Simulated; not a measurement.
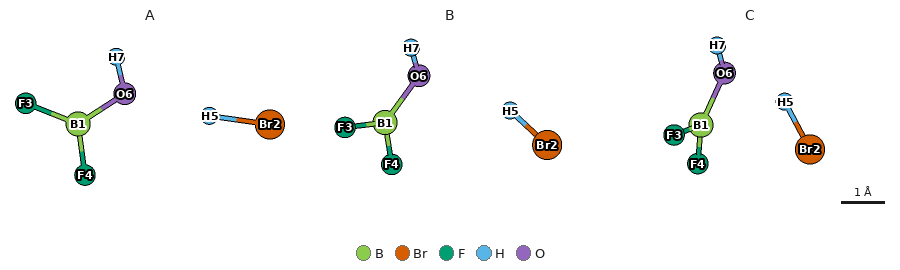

3 geometries from one relaxation of BH₂OBrF₂ (started from a transition state, displaced along its imaginary mode), in shuffled order. The picture is a ball-and-stick view, seen at a tilt.

All numbers below come from RKS PBE0-D4/def2-TZVP. Set-up: force threshold 0.005 eV/Å; at most 200 steps.

### Put them in the order of the run, from the start to the converged end.

C, B, A. They are steps 0, 10, 40, at +13.7 kcal/mol, +0.77 kcal/mol relative to the last. The largest move after the best rigid fit is that of F3, 1.69 Å. Largest moves by element: F 1.69 Å, Br 1.58 Å, O 0.80 Å, H 0.67 Å, B 0.53 Å. Near-neighbour distances that change, for instance: B1–Br2 2.708 → 4.490 Å, Br2–O6 2.854 → 3.468 Å, Br2–H5 1.381 → 1.429 Å, B1–F4 1.326 → 1.314 Å. After 32 accepted moves (40 points after the start) the energy has fallen by 13.7 kcal/mol. Largest force component: 2.2 eV/Å at the start, 0.0031 eV/Å at the end. The line search rejected the trial steps at points 3, 7, 14, 17, 25, 27, 28, 31 of the run, counted from 0. The run took 96 s on 4 threads of Arm Neoverse V2, on a shared host.
